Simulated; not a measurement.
# C7H8 (SMILES C1=CC=CCC=C1) at B3LYP/6-31G(d) (Cartesian functions)

Aim: the energy change on altering one bond length of C7H8 at B3LYP/6-31G* (Cartesian functions), from 2 runs. 

Program for the calculation: unnamed code.

23 further runs of the same task are left out: 23 set aside as unsound or not needed. Runs told in other sessions of the task aren't counted.

### Step 1. The structure to begin with

C7H8: 15 atoms, total charge 0, spin state singlet. As SMILES, `C1=CC=CCC=C1`. The shape is that of a PBE0-D4/def2-TZVP optimisation.

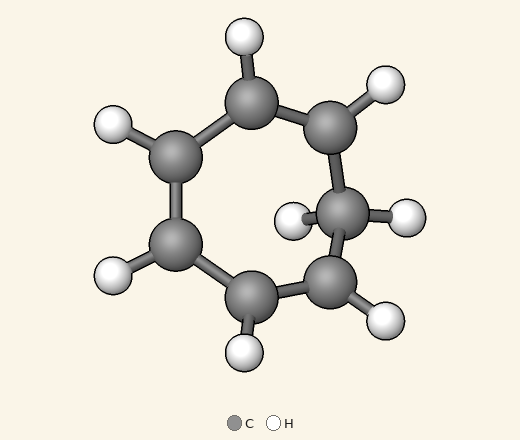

Viewed from a chosen angle; carbon grey, hydrogen white.

### Step 2. A single-point energy at B3LYP/6-31G(d) (Cartesian functions)

job.yaml reads:

```yaml
crystal:
  periodic: [false, false, false]
  atoms:
    - {symbol: C, position_ang: [-0.835120, -0.078770, 1.392580]}
    - {symbol: C, position_ang: [0.472550, -0.428390, 1.495360]}
    - {symbol: C, position_ang: [1.333660, -0.768530, 0.397280]}
    - {symbol: C, position_ang: [1.245670, -0.249970, -0.838600]}
    - {symbol: C, position_ang: [0.327950, 0.892080, -1.137990]}
    - {symbol: C, position_ang: [-1.067850, 0.368570, -1.020440]}
    - {symbol: C, position_ang: [-1.580730, 0.010660, 0.168220]}
    - {symbol: H, position_ang: [-1.400940, 0.004360, 2.316380]}
    - {symbol: H, position_ang: [0.863310, -0.601020, 2.494350]}
    - {symbol: H, position_ang: [2.093760, -1.520590, 0.591580]}
    - {symbol: H, position_ang: [1.859820, -0.655060, -1.636960]}
    - {symbol: H, position_ang: [0.516290, 1.305270, -2.128780]}
    - {symbol: H, position_ang: [0.482450, 1.687460, -0.398080]}
    - {symbol: H, position_ang: [-1.678030, 0.290820, -1.915020]}
    - {symbol: H, position_ang: [-2.632790, -0.256880, 0.220090]}
basis:
  gaussian:
    orbitals: "6-31G*"
hamiltonian:
  xc: {name: B3LYP}
accuracy: high
output:
  orbitals: {seedname: orbitals}
```

Launch:

```console
dft run job.yaml --threads 1 --pin off --max-ram 3480MiB --events-out events.jsonl --progress --plain --runs-dir runs
```

The log of the run:

```text
Warning: RAYON_NUM_THREADS=1 ignored (pool sized by the plan → 1); use --threads N
Functional definition: B3LYP
  name "B3LYP"
  parameter a0 = 0.2
  parameter ax = 0.72
  parameter ac = 0.81
  exchange = (1 - a0 - ax)*slater_x + ax*b88_x + a0*exact_x
  correlation = (1 - ac)*vwn_rpa_c + ac*lyp_c
2951 factors; integrals over basis functions are off by at most 3.1e-9 eV
mean field evaluation 1: about -7379.9229 eV, gradient 5.6e1 eV
mean field evaluation 2: about -7378.3607 eV, gradient 6.2e1 eV
mean field evaluation 4: about -7387.9062 eV, gradient 9.5e-1 eV
mean field evaluation 8: about -7388.1283 eV, gradient 4.8e-1 eV
mean field evaluation 16: about -7388.1289 eV, gradient 1.1e-4 eV
mean field -7388.12889536 eV, -271.5087290509 hartree, gradient 5.9e-8 eV, S^2 0.000000; 0 other end points of the search recorded, 0 dependent functions left out
reference -7388.12893590 eV, -271.5087305407 hartree; 25, 25 occupied and 96, 96 virtual orbitals, 2951 factors
Total energy: -7388.12893590 eV, -271.5087305407 hartree
```

Run time: 30 s. Hardware: 1 thread of Arm Neoverse N1, shared host; peak memory 0.56 GiB.

### Step 3. The distorted shape, same level

run.yaml reads:

```yaml
crystal:
  periodic: [false, false, false]
  atoms:
    - symbol: C
      position_ang: [-0.382458, -0.145275, 0.653531]
    - symbol: C
      position_ang: [0.925212, -0.494895, 0.756311]
    - symbol: C
      position_ang: [1.786322, -0.835035, -0.341769]
    - symbol: C
      position_ang: [1.698332, -0.316475, -1.577649]
    - symbol: C
      position_ang: [0.780612, 0.825575, -1.877039]
    - symbol: C
      position_ang: [-0.615188, 0.302065, -1.759489]
    - symbol: C
      position_ang: [-1.128068, -0.055845, -0.570829]
    - symbol: H
      position_ang: [-1.400940, 0.004360, 2.316380]
    - symbol: H
      position_ang: [1.315972, -0.667525, 1.755301]
    - symbol: H
      position_ang: [2.546422, -1.587095, -0.147469]
    - symbol: H
      position_ang: [2.312482, -0.721565, -2.376009]
    - symbol: H
      position_ang: [0.968952, 1.238765, -2.867829]
    - symbol: H
      position_ang: [0.935112, 1.620955, -1.137129]
    - symbol: H
      position_ang: [-1.225368, 0.224315, -2.654069]
    - symbol: H
      position_ang: [-2.180128, -0.323385, -0.518959]
basis:
  gaussian: {orbitals: "6-31G*"}
magnetization: {spin_polarized: false, initial_magnetization: 0}
hamiltonian: {xc: {name: B3LYP}}
accuracy: high
output: {orbitals: {seedname: orbitals}}
```

Launch:

```console
dft run run.yaml --threads 1 --pin off --max-ram 3480MiB --events-out events.jsonl --progress --plain --runs-dir runs
```

The log of the run, cut to the lines that bear on the results:

```text
Warning: RAYON_NUM_THREADS=1 ignored (pool sized by the plan → 1); use --threads N
[... 7 set-up lines as earlier in the session ...]
2957 factors; integrals over basis functions are off by at most 3.0e-9 eV
mean field evaluation 1: about -7374.5274 eV, gradient 5.9e1 eV
mean field evaluation 2: about -7365.4413 eV, gradient 8.0e1 eV
mean field evaluation 4: about -7384.2261 eV, gradient 1.0e1 eV
mean field evaluation 8: about -7384.7194 eV, gradient 1.1e0 eV
mean field evaluation 16: about -7384.7224 eV, gradient 4.9e-4 eV
mean field -7384.72244566 eV, -271.3835443333 hartree, gradient 5.3e-8 eV, S^2 0.000000; 0 other end points of the search recorded, 0 dependent functions left out
reference -7384.72248828 eV, -271.3835458997 hartree; 25, 25 occupied and 96, 96 virtual orbitals, 2957 factors
Total energy: -7384.72248828 eV, -271.3835458997 hartree
```

Wall time 32 s (1 thread of Arm Neoverse N1, shared host); peak memory 0.56 GiB.

### Step 4. Results

Level: B3LYP/6-31G* (Cartesian functions).

| quantity | value |
| --- | --- |
| first shape: total energy | -271.50873 Eh |
| first shape: HOMO energy | -5.85 eV |
| first shape: LUMO energy | -0.66 eV |
| first shape: HOMO–LUMO gap | 5.19 eV |
| distorted shape: total energy | -271.38355 Eh |
| distorted shape: HOMO energy | -6.11 eV |
| distorted shape: LUMO energy | -1.68 eV |
| distorted shape: HOMO–LUMO gap | 4.43 eV |
| energy change with the C1–H8 bond stretched from 1.086 to 1.956 Å | 3.406 eV |

What this shows: With the C1–H8 bond stretched from 1.086 to 1.956 Å the energy rises by 3.41 eV (329 kJ/mol). The first shape isn't relaxed at this level, so the change isn't measured from a minimum. A restricted reference can't describe the breaking bond well at this length.
